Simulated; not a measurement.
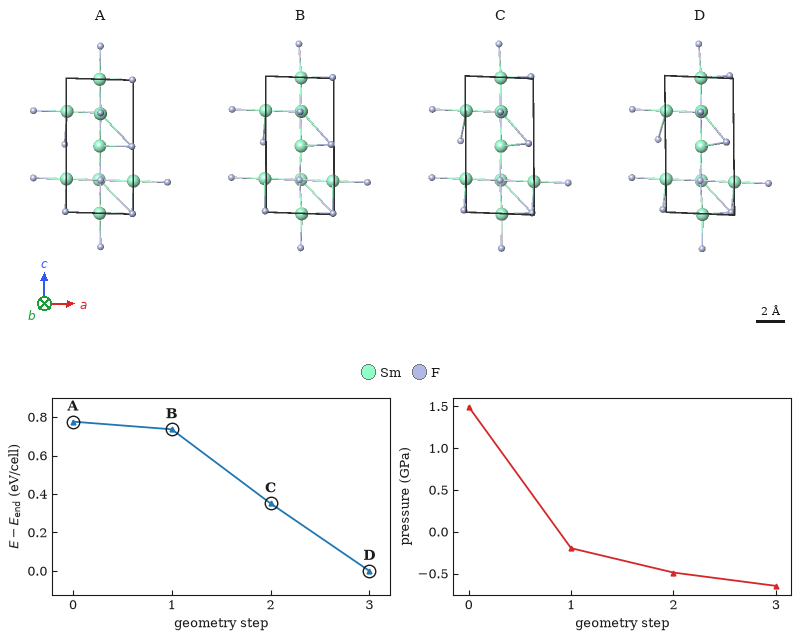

Frames of a relaxation of a crystal of Sm$_{3}$F$_{2}$ (a generated structure, set up in P1) (coarse preliminary run), marked on the history of the run. A ball-and-stick model of the cell of the calculation, seen along the b axis.

These are results of DFT PBE, scalar-relativistic, plane waves, PAW; 4f electrons in the core of a trivalent norm-conserving potential, not measurements. (plane-wave cutoff 690 eV; k-point mesh 4 × 4 × 2; occupations gaussian; smearing width 0.2 eV; no spin polarisation; cell and atoms relaxed; force threshold 0.025 eV/Å; at most 60 steps)

### What happens along the run?

The run was cut off at its time limit before the relaxation converged, so the last structure is only a point on the way. The atom that moves furthest relative to the cell is an F atom (0.56 Å along [−3 −2 1]). Largest moves by element: F 0.56 Å, Sm 0.21 Å. The volume changes by +5.5 %, with a 4.877 → 4.969 Å (+1.9 %), b 4.864 → 4.942 Å (+1.6 %), c 9.738 → 9.928 Å (+2.0 %), α 90.2° → 90.4°, β 91.8° → 93.0°. Some distances before and after: F–Sm 3.293 → 2.881 Å, F–Sm 3.307 → 2.920 Å, F–Sm 3.476 → 3.172 Å, F–Sm 3.388 → 3.108 Å. Among the angles between lasting bonds that change: Sm–F–Sm 89.7° → 83.6°, Sm–F–Sm 87.7° → 93.5°, Sm–F–Sm 91.7° → 86.1°. The space group stays P1 (No. 1). The energy falls by 0.776 eV per cell of the calculation in 3 geometry steps. Largest force component: 0.71 eV/Å at the start, 1 eV/Å at the end. The pressure goes from 1.49 to −0.65 GPa. From step 0 to 1: a Sm atom moves most (0.20 Å), volume +4.3 %, energy −39.9 meV per cell of the calculation. From step 1 to 2: an F atom moves most (0.20 Å), volume +0.4 %, energy −0.385 eV per cell of the calculation. From step 2 to 3: an F atom moves most (0.20 Å), volume +0.7 %, energy −0.351 eV per cell of the calculation.

Timing: the PBE cell relaxation behind this (10 atoms in its input) was stopped at its time limit after 9.1 min of wall time on one thread of Intel Xeon at 2.5 GHz (Skylake/Cascade Lake), with a peak memory of 0.75 GiB. Command: `dft run input.yaml --threads 1 --pin off --max-ram 2560MiB --backend cpu --events-out ev --progress --plain --runs-dir out`. The host was shared, so the time is rough. The program was a development build.
